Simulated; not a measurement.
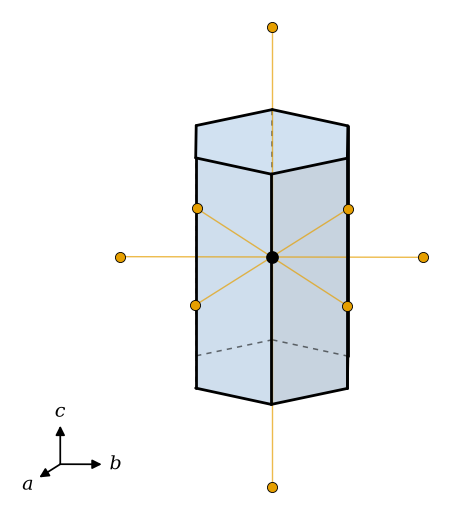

For K, coordinates from a relaxation at fixed volume with the program, DFT PBE, spin-orbit coupling, plane waves, PAW; the starting structure was generated, so it need not be a known form of this composition: the Wigner–Seitz cell of the crystal's lattice, with lines to the lattice points that define its faces. The drawing is computed from the coordinates (standard cell, symmetry found to 0.002 Å).

a = 4.712 Å, b = 4.712 Å, c = 7.697 Å, α = 90.00°, β = 90.00°, γ = 120.00°; lattice centring P.

### Which of Fedorov's five parallelohedra is it?

A hexagonal prism: 8 faces (6 with 4 edges, 2 with 6 edges), 18 edges, 12 vertices. Its volume is that of the primitive cell, 148.0 Å³.

### Which lattice vectors do the faces bisect?

| example | length (Å) | faces | edges of each | area (Å²) |
| --- | --- | --- | --- | --- |
| a + b | 4.71 | 6 | 4 | 20.9 |
| c | 7.70 | 2 | 6 | 19.2 |

Timing: the PBE fixed-volume relaxation with spin-orbit coupling behind this (2 atoms in its input) took 18 s (wall time) on 4 threads (processor not recorded). The program was a development build.
